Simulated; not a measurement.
## YbNi$_{2}$: single-point calculation (part 1 of 3)

YbNi$_{2}$ (6 atoms in the cell), computed with DFT r2SCAN, scalar-relativistic, plane waves, PAW, spin-polarised.

The structure was built on a prototype by a generator; it need not be a known phase. Figures and captions count atoms from 1; the log counts them from 0 in places.

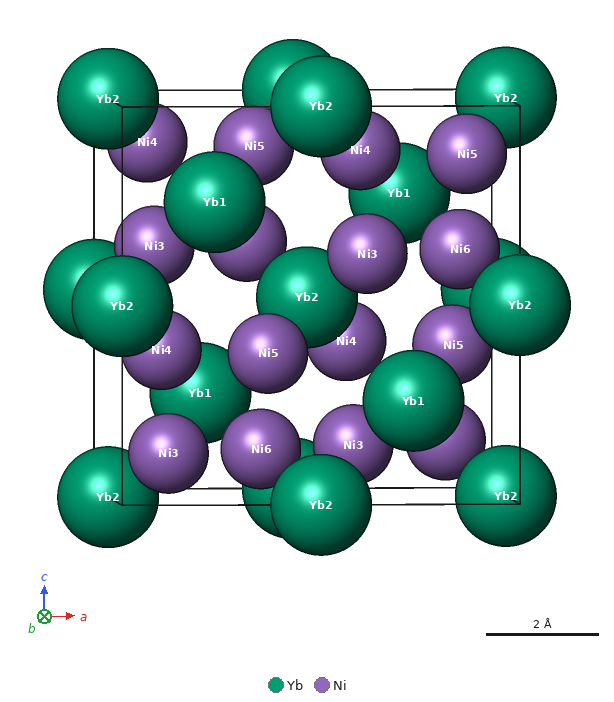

*The input geometry (spheres-only view of the cell 4 times as large as that of the calculation, set on its symmetry axes, seen at an oblique angle; atoms are numbered from 1 in the order of the input). An atom can appear more than once, as a periodic image.*

The input:
```yaml
crystal:
  lattice:
    - [0.0, 3.56129579, 3.56129579]
    - [3.56129579, 0.0, 3.56129579]
    - [3.56129579, 3.56129579, 0.0]
  atoms:
    - { symbol: Yb, position: [0.75, 0.75, 0.75] }
    - { symbol: Yb, position: [0.5, 0.5, 0.5] }
    - { symbol: Ni, position: [0.125, 0.125, 0.125], spin: 0.8 }
    - { symbol: Ni, position: [0.625, 0.125, 0.125], spin: 0.8 }
    - { symbol: Ni, position: [0.125, 0.625, 0.125], spin: 0.8 }
    - { symbol: Ni, position: [0.125, 0.125, 0.625], spin: 0.8 }
basis:
  ecutwfc: 500
kpoints:
  mp_grid: { grid: [4, 4, 4] }
hamiltonian:
  xc: r2scan
scf:
  occupations: { method: gaussian, width: 0.1 }
  lower_state_search: "off"
output:
  forces: true
  stress: true
  eigenvalues: true
  populations: true
  hubbard: { sites: [{ species: Yb, l: f }] }
magnetization:
  spin_polarized: true
```

Machine: 8 threads of Arm Neoverse V2, 24 GiB of memory available, shared host.

Launch command:
```bash
dft run input.yaml --threads 8 --pin off --max-ram 14336MiB --backend cpu --events-out ev --progress --plain --runs-dir out
```

Output:
```
Yb: projections on atomic orbitals take those of the free atom [Kr 4d10] 4f14 5s2 5p6 5d0 6s2, of charge +0.00 (hamiltonian.pseudopotentials.projection_atoms); the dataset's partial waves leave at most 1.5e-4 of an orbital's norm unspanned inside its sphere
Engine: dft, aarch64-unknown-linux-gnu
Pseudopotentials: kind: paw
Pseudopotential: Yb, paw, valence charge 24, recommended cutoff 500 eV (meta_gga), Yb.paw
Pseudopotential: Ni, paw, valence charge 18, recommended cutoff 500 eV (meta_gga), Ni.paw
Functional definition: r2SCAN
  parameter k0 = 0.174
  parameter k1 = 0.065
  parameter a1 = 4.9479
  exchange = r2scan_x(k0 = k0, k1 = k1, a1 = a1)
  correlation = r2scan_c
Crystal: 6 atoms, lattice volume = 90.335 Å³
Basis set: ecut = 500 eV, 2277 PW (Γ), exchange–correlation on 160×160×160 points (64 copies of the dense FFT grid, shifted against one another)
Bands: 74, of which v1, the nominal top of the filled ones, is band 60 counted from 1 (59 counted from 0)
Symmetry: 48 space group operations
Space group: Fd-3m (ITA 227), of the structure as read, at distance tolerance 4.5e-5 Å
Magnetic group: BNS 227.128 (UNI 1630), of the structure as read, at distance tolerance 4.5e-5 Å
k-points: 8 of 64
Non-local potential: Yb, projectors of the file, l = 0: 3, l = 1: 2, l = 2: 2, l = 3: 3
Non-local potential: Ni, projectors of the file, l = 0: 3, l = 1: 2, l = 2: 3, l = 3: 1
PAW form: soft (Blöchl's): semilocal exchange-correlation on the pseudo side does not see the compensation charge
PAW frozen core: Yb, regenerated for the run's functional (the file was generated under x = pbe(κ = 0.804, μ = 0.2195149727645171), c = pbe(β = 0.06672455060314922))
PAW frozen core: Ni, regenerated for the run's functional (the file was generated under x = pbe(κ = 0.804, μ = 0.2195149727645171), c = pbe(β = 0.06672455060314922))
PAW one-centre angular grid: Yb, 2702 points (default); XC on 160 Gauss nodes
PAW one-centre angular grid: Ni, 590 points (default); XC on 160 Gauss nodes
Initial density: superposition of atomic densities (chi_scale 0.1, normalization cell)
Starting moments: Σ|m| = 3.2 μB on 4 of 6 sites
Initial wavefunctions: pseudopotential atomic-orbital guess
Functional: x = r2scan, c = r2scan; τ floored in thin density (d = 2e-4 eV/Å³)
```

Timing: the r2SCAN single point behind this (6 atoms in its input) needed 10 s (wall time) on 8 threads of Arm Neoverse V2. The machine was shared with other jobs. The program was a development build.
